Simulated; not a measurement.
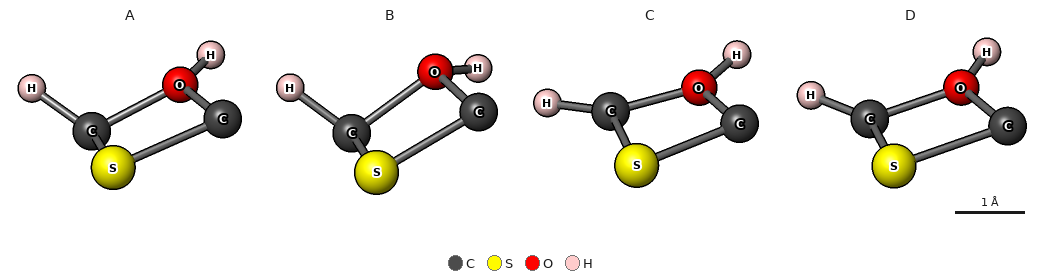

4 geometries from one relaxation of C₂H₂OS, in shuffled order. The picture is a ball-and-stick view, seen from a free direction.



These are results of RKS PBE-D4/def2-SVP, not measurements. Set-up: force threshold 0.03 eV/Å; at most 250 steps.

Put them in the order of the run, from the start to the converged end.

Answer. C, D, A, B. They are steps 0, 6, 9, 17, at +0.979 eV, +0.373 eV, +0.146 eV relative to the last. The largest move after the best rigid fit is that of a C atom, 0.40 Å. By element the largest moves are C 0.40 Å, H 0.32 Å, O 0.24 Å, S 0.14 Å. Near-neighbour distances that change, for instance: C–O 1.340 → 1.514 Å, C–O 1.376 → 1.525 Å, C–S 1.694 → 1.740 Å, C–S 1.745 → 1.783 Å. Bond angles that change, for instance: O–C–H 137.4° → 107.5°, C–O–H 137.6° → 117.6°, S–C–H 132.7° → 115.2°. The energy falls by 0.979 eV in 14 accepted moves (17 points after the start). The largest force component goes from 3.8 to 0.022 eV/Å. The line search rejected the trial steps at points 4, 12, 14 of the run, counted from 0.

Timing: the run behind this (6 atoms in its input) took 21 s of wall time on 2 threads of Arm Neoverse V1. Command: `dft run in.yaml --threads 2 --pin off --events-out ev --progress --plain --max-ram 4352MiB`. The host was shared, so the time is rough. The program was a development build.
